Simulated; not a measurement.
# Dielectric response of NaI (001) films, part 4 of 5

How well do thin rocksalt NaI (001) films screen a perpendicular field?

Plane-wave DFT, PBEsol, built-in PAW (the session's first sound run).

So far. Step 16 (Relaxing in the field, 10 atoms, units 5, field -0.05 …): The dipole is -0.0831 e·Å, and the gap on the mesh 3.639 eV. Step 17 (Response with the atoms relaxed, 10 atoms, units 5): The induced dipole is that of a conductor 14.36 Å thick.

## 18. Relaxation, 16 atoms, units 8

This step: plane-wave DFT, PBEsol, built-in PAW.

System of this step: NaI (001), 8 units. The cell holds 16 atoms: 8 Na and 8 I. Cell: a = 4.575 Å, b = 4.575 Å, c = 40.645 Å, α = 90.0°, β = 90.0°, γ = 90.0°. It derives from NaI (rocksalt NaI). Vacuum lies along c.

The next thickness, treated alike, so that differences show the interior and the faces cancel.

The input, input.yaml:

```yaml
crystal:
  lattice:
    - [4.57498087, 0.0, 0.0]
    - [0.0, 4.57498087, 0.0]
    - [0.0, 0.0, 40.645]
  atoms:
    - { symbol: Na, position: [0.5, 0.5, 0.2214294501] }
    - { symbol: I, position: [0.0, 0.0, 0.2214294501] }
    - { symbol: Na, position: [0.0, 0.0, 0.3010210358] }
    - { symbol: I, position: [0.5, 0.5, 0.3010210358] }
    - { symbol: Na, position: [0.5, 0.5, 0.3806126215] }
    - { symbol: I, position: [0.0, 0.0, 0.3806126215] }
    - { symbol: Na, position: [0.0, 0.0, 0.4602042072] }
    - { symbol: I, position: [0.5, 0.5, 0.4602042072] }
    - { symbol: Na, position: [0.5, 0.5, 0.5397957928] }
    - { symbol: I, position: [0.0, 0.0, 0.5397957928] }
    - { symbol: Na, position: [0.0, 0.0, 0.6193873785] }
    - { symbol: I, position: [0.5, 0.5, 0.6193873785] }
    - { symbol: Na, position: [0.5, 0.5, 0.6989789642] }
    - { symbol: I, position: [0.0, 0.0, 0.6989789642] }
    - { symbol: Na, position: [0.0, 0.0, 0.7785705499] }
    - { symbol: I, position: [0.5, 0.5, 0.7785705499] }
kpoints:
  mp_grid: { grid: [6, 6, 1] }
hamiltonian:
  xc: pbesol
scf:
  occupations: { method: fixed }
  convergence: { dr2_threshold: 1.0e-09 }
efield:
  axis: 3
  dipole_correction: true
  ramp_position: 0.97
  ramp_width: 0.06
relax:
  f_tol: 0.003
  max_steps: 100
output:
  write_potential: true
  write_density: true
  volumetric_format: npy
```

On the command line:

```sh
$ dft run input.yaml --threads 4 --pin off --max-ram 12288MiB --backend cpu --events-out ev --progress --plain --runs-dir out
```

Numbers of over 12 decimals in the logs are rounded to 6 here.

Output:

```text
[...]
Crystal: 16 atoms, lattice volume = 850.718 Å³
Basis set: ecut = 420 eV, 16655 PW (Γ), exchange–correlation on 64×64×576 points (8 copies of the dense FFT grid, shifted against one another)
Bands: 125, of which v1, the nominal top of the filled ones, is band 104 counted from 1 (103 counted from 0)
Symmetry: 8 space group operations
k-points: 10 of 36
[...]
- { symbol: I, position: [0.5, 0.5, 0.460960] }
    - { symbol: Na, position: [0.5, 0.5, 0.539509] }
    - { symbol: I, position: [0, 0.0, 0.539040] }
    - { symbol: Na, position: [0, 0.0, 0.617154] }
    - { symbol: I, position: [0.5, 0.5, 0.618014] }
    - { symbol: Na, position: [0.5, 0.5, 0.697413] }
    - { symbol: I, position: [0, 0.0, 0.695361] }
    - { symbol: Na, position: [0, 0.0, 0.771837] }
    - { symbol: I, position: [0.5, 0.5, 0.776153] }
[key lines of the parts left out:]
SCF converged after 6 iterations
Free energy (F): -71285.124303 eV
Fermi energy:    -0.246085 eV
Dipole field:    D = 0.000000 V/Å  (p = 0.000001 e·Å, saw-weighted, corrected)
Work function:   Φ+ = 5.8815 eV   Φ− = 5.8815 eV
```

Elapsed: 2.3 min, on 4 threads of Arm Neoverse V1, shared host; peak memory 2.4 GiB.

Step by step:

```
step  energy less that of the first step (eV)  largest force component (eV/Å)
   1                                   0.0000                          0.1639
   2                                  -0.0271                          0.0789
   3                                  -0.0350                          0.0537
   4                                  -0.0365                          0.0137
   5                                  -0.0367                          0.0011
```

Forces are held to the 8 operations that the run works with; a distortion that breaks them can't arise in this run.

The atoms that moved most (Å):

```
atom     dx     dy      dz  length
 Na1  0.000  0.000   0.274   0.274
Na15  0.000  0.000  -0.274   0.274
  I4  0.000  0.000   0.147   0.147
 I14  0.000  0.000  -0.147   0.147
  I2  0.000  0.000   0.098   0.098
 I16  0.000  0.000  -0.098   0.098
 Na5  0.000  0.000   0.091   0.091
Na11  0.000  0.000  -0.091   0.091
```

Running mean over 3.235 Å of the planar mean; the ramp of the sawtooth is left out. Electron's electrostatic potential energy less the highest filled level against z:

```
z (Å)  electron's electrostatic potential energy less the highest filled level (eV)
    4                                                                          5.88
    6                                                                          5.81
    8                                                                          2.32
   10                                                                          1.20
   12                                                                          1.23
   14                                                                          1.23
   16                                                                          1.27
   18                                                                          1.24
   20                                                                          1.18
   22                                                                          1.27
   24                                                                          1.19
   26                                                                          1.22
   28                                                                          1.25
   30                                                                         0.992
   32                                                                          1.38
   34                                                                          5.44
   36                                                                          5.88
```

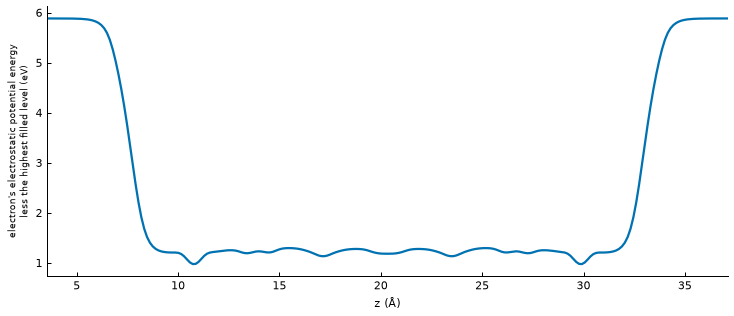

Electron's electrostatic potential energy less the highest filled level, plotted against z.

The relaxation took 5 steps and lowered the energy by 0.037 eV; the largest force on the free atoms ends at 0.0011 eV/Å.

The gap is 3.60 eV, with the valence edge 5.88 eV and the conduction edge 2.28 eV under the upper vacuum level.

## 19. Comparing the runs

Times are for 4 threads of Arm Neoverse V1, shared host. The series side by side:

```csv
no.,units,gap by band count (eV),"ionisation energy, upper face (eV)","electron affinity, upper face (eV)",time,memory (GiB)
1,3,3.730,5.951,2.221,18 s,0.90
2,5,3.648,5.912,2.264,50 s,1.4
3,8,3.599,5.882,2.283,2.3 min,2.4
```

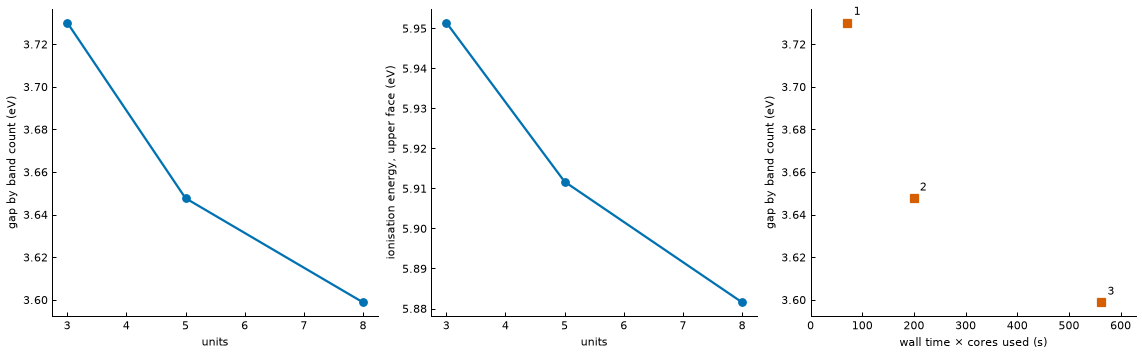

The series as plots; the last panel sets the first result against cost, with the runs numbered as in the table.

The valence density, planar mean (3) oscillates, so the rows of the table below give means over windows of 1 Å about each position, cut where the curve ends. Its maxima inside the range that stand out by 2 % of the span (Å: e/Å³): 9.1: 1.30, 12.2: 1.33, 15.4: 1.30. Its minima: 10.6: 0.0465, 13.9: 0.0465.

The runs together. Table of valence density, planar mean by z; means over each step:

| z (Å) | 3 (e/Å³) | 5 (e/Å³) | 8 (e/Å³) |
| --- | --- | --- | --- |
| 5 | 3.7e-5 | 3.3e-5 | 2.7e-5 |
| 6 | 5.9e-4 | 5.3e-4 | 4.4e-4 |
| 7 | 0.00949 | 0.00867 | 0.00711 |
| 8 | 0.126 | 0.114 | 0.0961 |
| 9 | 0.936 | 0.911 | 0.879 |
| 10 | 0.164 | 0.197 | 0.246 |
| 11 | 0.0846 | 0.0769 | 0.0686 |
| 12 | 0.857 | 0.815 | 0.750 |
| 13 | 0.289 | 0.334 | 0.407 |
| 14 | 0.0638 | 0.0657 | 0.0648 |
| 15 | 0.679 | 0.617 | 0.531 |
| 16 | 0.481 | 0.544 | 0.630 |
| 17 | 0.0332 | 0.0640 | 0.0642 |
| 18 | 0.00219 | 0.396 | 0.326 |
| 19 | 1.3e-4 | 0.766 | 0.826 |
| 20 | 8.4e-6 | 0.0709 | 0.0823 |
| 21 | 0 | 0.235 | 0.186 |
| 22 | 0 | 0.889 | 0.932 |
| 23 | 0 | 0.0988 | 0.117 |
| 24 | 0 | 0.00839 | 0.0848 |

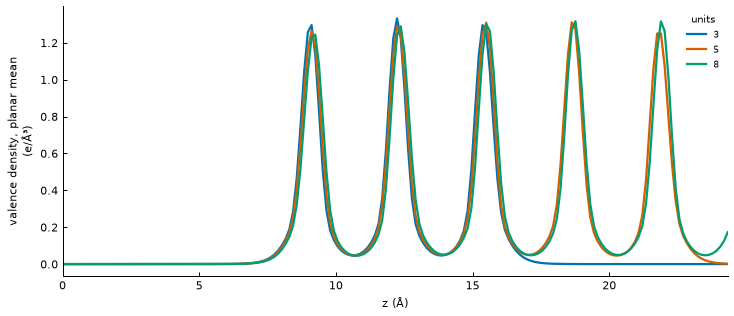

Valence density, planar mean against z.

## 20. The relaxed film, single point, 16 atoms, units 8

The next thickness, treated alike, so that differences show the interior and the faces cancel.

The input, input.yaml:

```yaml
crystal:
  lattice:
    - [4.57498087, 0.0, 0.0]
    - [0.0, 4.57498087, 0.0]
    - [0.0, 0.0, 40.645]
  atoms:
    - { symbol: Na, position: [0.5, 0.5, 0.2281634619] }
    - { symbol: I, position: [0.0, 0.0, 0.2238468389] }
    - { symbol: Na, position: [0.0, 0.0, 0.3025873761] }
    - { symbol: I, position: [0.5, 0.5, 0.3046390217] }
    - { symbol: Na, position: [0.5, 0.5, 0.3828462588] }
    - { symbol: I, position: [0.0, 0.0, 0.3819861843] }
    - { symbol: Na, position: [0.0, 0.0, 0.4604909477] }
    - { symbol: I, position: [0.5, 0.5, 0.460960082] }
    - { symbol: Na, position: [0.5, 0.5, 0.5395090546] }
    - { symbol: I, position: [0.0, 0.0, 0.5390399032] }
    - { symbol: Na, position: [0.0, 0.0, 0.6171537436] }
    - { symbol: I, position: [0.5, 0.5, 0.618013809] }
    - { symbol: Na, position: [0.5, 0.5, 0.6974126284] }
    - { symbol: I, position: [0.0, 0.0, 0.6953609804] }
    - { symbol: Na, position: [0.0, 0.0, 0.7718365426] }
    - { symbol: I, position: [0.5, 0.5, 0.7761531669] }
kpoints:
  mp_grid: { grid: [6, 6, 1] }
hamiltonian:
  xc: pbesol
scf:
  occupations: { method: fixed }
  convergence: { dr2_threshold: 1.0e-09 }
efield:
  axis: 3
  dipole_correction: true
  ramp_position: 0.97
  ramp_width: 0.06
output:
  eigenvalues: true
  dos: { projected: true, e_range: [-7, 7] }
  write_potential: true
  write_density: true
  volumetric_format: npy
checkpoint:
  write: end8.run
  compress: false
  write_wavefunctions: false
```

Output:

```text
[...]
Crystal: 16 atoms, lattice volume = 850.718 Å³
Basis set: ecut = 420 eV, 16655 PW (Γ)
Bands: 125, of which v1, the nominal top of the filled ones, is band 104 counted from 1 (103 counted from 0)
Symmetry: 8 space group operations
k-points: 10 of 36
[...]
k-point 1: bands = [... 100 lower, -0.3519, -0.3401, -0.3370, -0.2709, 3.9401, 4.0159, 4.2765, 4.6117, ... 17 higher]
  k-point 2: bands = [... 100 lower, -0.4830, -0.4371, -0.3938, -0.3612, 4.7546, 4.7595, 4.8713, 4.8988, ... 17 higher]
  k-point 9: bands = [... 100 lower, -1.0108, -1.0108, -0.7568, -0.7568, 4.2702, 4.2703, 4.4931, 4.4931, ... 17 higher]
[key lines of the parts left out:]
SCF converged after 9 iterations
Free energy (F): -71285.124268 eV
Fermi energy:    -0.246189 eV
Dipole field:    D = 0.000002 V/Å  (p = 0.000007 e·Å, saw-weighted, corrected)
Work function:   Φ+ = 5.8817 eV   Φ− = 5.8817 eV
```

The job ended after 48 s (4 threads; peak memory 2.6 GiB).

Running mean over 3.235 Å of the planar mean; the ramp of the sawtooth is left out. The electron's electrostatic potential energy less the highest filled level by z:

(Unchanged from step 18.)

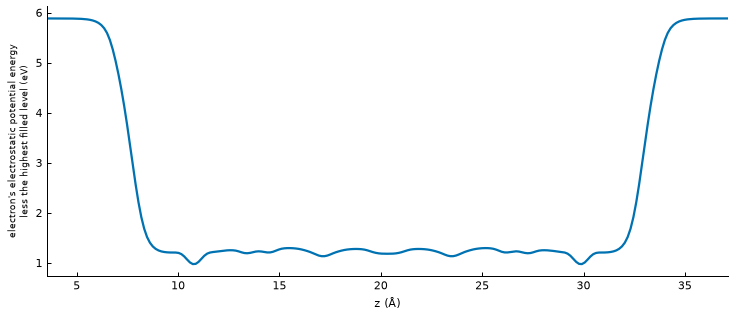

Electron's electrostatic potential energy less the highest filled level, plotted against z.

The gap is 3.60 eV, with the valence edge 5.88 eV and the conduction edge 2.28 eV under the upper vacuum level.

## 21. Atoms held, 16 atoms, units 8, field 0.1 V/Å

Changes to input.yaml since step 20:

```diff
@@ -28,3 +28,3 @@
   occupations: { method: fixed }
-  convergence: { dr2_threshold: 1.0e-09 }
+  convergence: { dr2_threshold: 1.0e-10 }
 efield:
@@ -34,5 +34,4 @@
   ramp_width: 0.06
+  amplitude: 0.1
 output:
-  eigenvalues: true
-  dos: { projected: true, e_range: [-7, 7] }
   write_potential: true
@@ -40,5 +39 @@
   volumetric_format: npy
-checkpoint:
-  write: end8.run
-  compress: false
-  write_wavefunctions: false
```

Output:

```text
[...]
Crystal: 16 atoms, lattice volume = 850.718 Å³
Basis set: ecut = 420 eV, 16655 PW (Γ)
Bands: 125, of which v1, the nominal top of the filled ones, is band 104 counted from 1 (103 counted from 0)
Symmetry: 8 space group operations
k-points: 10 of 36
[...]
k-point 0: bands = [... 100 lower, -0.2654, -0.2269, -0.0813, -0.0813, 3.1701, 3.6061, 3.9488, 4.2104, ... 17 higher]
  k-point 1: bands = [... 100 lower, -0.2848, -0.2639, -0.1771, -0.0899, 3.6854, 4.1101, 4.3370, 4.5608, ... 17 higher]
  k-point 2: bands = [... 100 lower, -0.4061, -0.2930, -0.2815, -0.1144, 4.4358, 4.6968, 4.8547, 4.9817, ... 17 higher]
  k-point 9: bands = [... 100 lower, -0.9461, -0.8931, -0.8931, -0.4347, 4.0267, 4.2912, 4.4892, 4.5918, ... 17 higher]
[key lines of the parts left out:]
SCF converged after 11 iterations
Free energy (F): -71285.134935 eV
Fermi energy:    -0.081313 eV
Dipole field:    D = 0.045380 V/Å  (p = 0.213347 e·Å, saw-weighted, corrected)
```

Run time: 51 s. Hardware: 4 threads; peak memory 2.6 GiB; 3.3 min of CPU time.

The dipole is 0.213 e·Å, and the gap on the mesh 3.251 eV.

## 22. Single point, 16 atoms, units 8, field -0.1 V/Å

Changes to input.yaml since step 21:

```diff
@@ -34,3 +34,3 @@
   ramp_width: 0.06
-  amplitude: 0.1
+  amplitude: -0.1
 output:
```

Output:

```text
[...]
Crystal: 16 atoms, lattice volume = 850.718 Å³
Basis set: ecut = 420 eV, 16655 PW (Γ)
Bands: 125, of which v1, the nominal top of the filled ones, is band 104 counted from 1 (103 counted from 0)
Symmetry: 8 space group operations
k-points: 10 of 36
[...]
k-point 0: bands = [... 100 lower, -0.2654, -0.2269, -0.0813, -0.0813, 3.1701, 3.6061, 3.9488, 4.2104, ... 17 higher]
  k-point 1: bands = [... 100 lower, -0.2848, -0.2639, -0.1771, -0.0899, 3.6854, 4.1101, 4.3370, 4.5608, ... 17 higher]
  k-point 2: bands = [... 100 lower, -0.4061, -0.2930, -0.2815, -0.1144, 4.4358, 4.6968, 4.8547, 4.9817, ... 17 higher]
  k-point 9: bands = [... 100 lower, -0.9461, -0.8931, -0.8931, -0.4347, 4.0267, 4.2912, 4.4892, 4.5918, ... 17 higher]
[key lines of the parts left out:]
SCF converged after 11 iterations
Free energy (F): -71285.134935 eV
Fermi energy:    -0.081309 eV
Dipole field:    D = -0.045380 V/Å  (p = -0.213347 e·Å, saw-weighted, corrected)
```

The job ended after 51 s (4 threads; peak memory 2.6 GiB).

The dipole is -0.213 e·Å, and the gap on the mesh 3.251 eV.

## 23. Response with the atoms held, 16 atoms, units 8

This step: plane-wave DFT, PBEsol, built-in PAW; response to a field along the normal, atoms held.

Local field over the applied field, running mean. From the potentials at -0.1 and 0.1 V/Å; running mean over 3.235 Å, taken twice. Table of local field over applied field by z:

| z (Å) | local field over applied field |
| --- | --- |
| 6 | 0.882 |
| 8 | 0.524 |
| 10 | 0.298 |
| 12 | 0.289 |
| 14 | 0.288 |
| 16 | 0.290 |
| 18 | 0.291 |
| 20 | 0.290 |
| 22 | 0.290 |
| 24 | 0.291 |
| 26 | 0.288 |
| 28 | 0.290 |
| 30 | 0.286 |
| 32 | 0.416 |
| 34 | 0.785 |
| 36 | 0.983 |

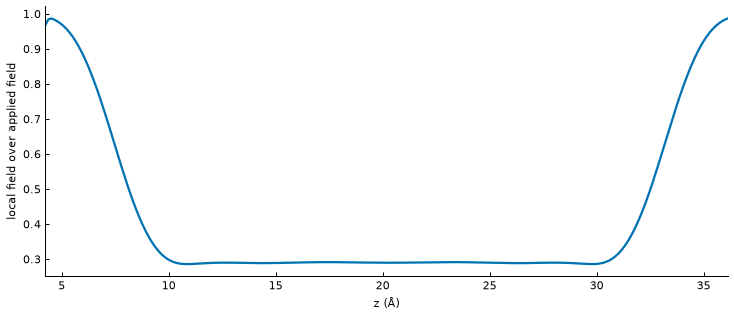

Local field over applied field against z.

The induced dipole is that of a conductor 18.44 Å thick.

## 24. Relaxing in the field, 16 atoms, units 8, field 0.05 V/Å

This step: plane-wave DFT, PBEsol, built-in PAW.

The same pair of relaxations in the field for this thickness.

Changes to input.yaml since step 22:

```diff
@@ -34,3 +34,6 @@
   ramp_width: 0.06
-  amplitude: -0.1
+  amplitude: 0.05
+relax:
+  f_tol: 0.0006
+  max_steps: 70
 output:
```

Output:

```text
[...]
Crystal: 16 atoms, lattice volume = 850.718 Å³
Basis set: ecut = 420 eV, 16655 PW (Γ), exchange–correlation on 64×64×576 points (8 copies of the dense FFT grid, shifted against one another)
Bands: 125, of which v1, the nominal top of the filled ones, is band 104 counted from 1 (103 counted from 0)
Symmetry: 8 space group operations
k-points: 10 of 36
[...]
- { symbol: Na, position: [0, 0.0, 0.460600] }
    - { symbol: I, position: [0.5, 0.5, 0.460877] }
    - { symbol: Na, position: [0.5, 0.5, 0.539594] }
    - { symbol: I, position: [0, 0.0, 0.538947] }
    - { symbol: Na, position: [0, 0.0, 0.617250] }
    - { symbol: I, position: [0.5, 0.5, 0.617882] }
    - { symbol: Na, position: [0.5, 0.5, 0.697439] }
    - { symbol: I, position: [0, 0.0, 0.695289] }
    - { symbol: Na, position: [0, 0.0, 0.771971] }
    - { symbol: I, position: [0.5, 0.5, 0.775944] }
[key lines of the parts left out:]
SCF converged after 7 iterations
Free energy (F): -71285.127562 eV
Fermi energy:    -0.231210 eV
Dipole field:    D = 0.027712 V/Å  (p = 0.130282 e·Å, saw-weighted, corrected)
```

Wall time 93 s (4 threads); peak memory 2.4 GiB.

The relaxation took 3 steps and lowered the energy by 5.9e-4 eV; the largest force on the free atoms ends at 5.5e-4 eV/Å.

The dipole is 0.130 e·Å, and the gap on the mesh 3.566 eV.

## 25. Field on, atoms free, 16 atoms, units 8, field -0.05 V/Å

The opposite sign, again from the field-free geometry; the difference of the two cancels what relaxes without a field.

Changes to input.yaml since step 24:

```diff
@@ -34,3 +34,3 @@
   ramp_width: 0.06
-  amplitude: 0.05
+  amplitude: -0.05
 relax:
```

Output:

```text
[...]
Crystal: 16 atoms, lattice volume = 850.718 Å³
Basis set: ecut = 420 eV, 16655 PW (Γ), exchange–correlation on 64×64×576 points (8 copies of the dense FFT grid, shifted against one another)
Bands: 125, of which v1, the nominal top of the filled ones, is band 104 counted from 1 (103 counted from 0)
Symmetry: 8 space group operations
k-points: 10 of 36
[...]
- { symbol: Na, position: [0, 0.0, 0.460406] }
    - { symbol: I, position: [0.5, 0.5, 0.461053] }
    - { symbol: Na, position: [0.5, 0.5, 0.539400] }
    - { symbol: I, position: [0, 0.0, 0.539123] }
    - { symbol: Na, position: [0, 0.0, 0.617025] }
    - { symbol: I, position: [0.5, 0.5, 0.618096] }
    - { symbol: Na, position: [0.5, 0.5, 0.697305] }
    - { symbol: I, position: [0, 0.0, 0.695399] }
    - { symbol: Na, position: [0, 0.0, 0.771664] }
    - { symbol: I, position: [0.5, 0.5, 0.776305] }
[key lines of the parts left out:]
SCF converged after 7 iterations
Free energy (F): -71285.127562 eV
Fermi energy:    -0.231208 eV
Dipole field:    D = -0.027711 V/Å  (p = -0.130281 e·Å, saw-weighted, corrected)
```

It took 92 s on 4 threads; peak memory 2.4 GiB; 6 min of CPU time.

The relaxation took 3 steps and lowered the energy by 5.9e-4 eV; the largest force on the free atoms ends at 5.5e-4 eV/Å.

The dipole is -0.130 e·Å, and the gap on the mesh 3.566 eV.

## 26. Response with the atoms relaxed, 16 atoms, units 8

This step: plane-wave DFT, PBEsol, built-in PAW; response to a field along the normal, atoms relaxed.

Local field over the applied field, running mean. From the potentials at -0.05 and 0.05 V/Å; running mean over 3.235 Å, taken twice. Local field over applied field against z:

```
z (Å)  local field over applied field
  5.0                           0.931
  7.5                           0.523
 10.0                           0.139
 12.5                           0.150
 15.0                           0.162
 17.5                           0.136
 20.0                           0.148
 22.5                           0.136
 25.0                           0.136
 27.5                           0.146
 30.0                           0.106
 32.5                           0.403
 35.0                           0.878
```

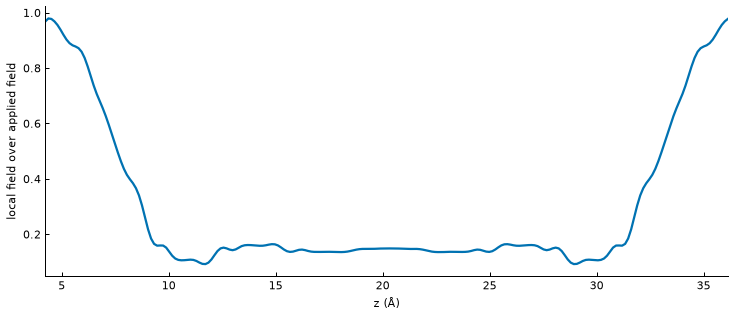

Local field over applied field, plotted against z.

The induced dipole is that of a conductor 22.53 Å thick.

## 27. Electronic ε from the series

This step: plane-wave DFT, PBEsol, built-in PAW; permittivity from the thickness series, atoms held.

Each added layer adds t(1 − 1/ε) to the dipole term, so the slope against thickness gives ε without a choice of where the film ends.

This step gave:

| Property | Result |
| --- | --- |
| slope | 0.7085 |
| intercept of the fit | 2.538 Å |
| ε of the interior | 3.430 |

Equivalent conductor thickness against distance between the outer atoms:

```
distance between the outer atoms (Å)  equivalent conductor thickness (Å)
                                6.48                                7.13
                               12.88                                11.7
                               22.45                                18.4
```

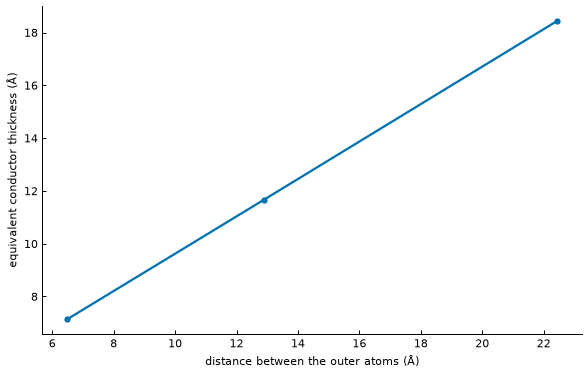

Equivalent conductor thickness against distance between the outer atoms.

By hand, from the thinnest and the thickest film: slope = (18.445 − 7.130) / (22.448 − 6.476) = 0.708, so ε = 1/(1 − 0.708) = 3.43.

(Continued in part 5 of 5.)

[Logs are printed without paths, hosts, clocks, repeated set-up lines and the standing remarks that a program may print on its own settings, such as how far it seeks lower states.]

[Hosts, paths, dates, database ids (printed as entryN), source tags and the programs' standing remarks are cut or masked in the printed files.]

[Maps of the electrostatic potential energy from the program leave out the sawtooth potential of an applied field or a dipole correction, so their vacuum need not be flat; planar profiles and work functions include it.]
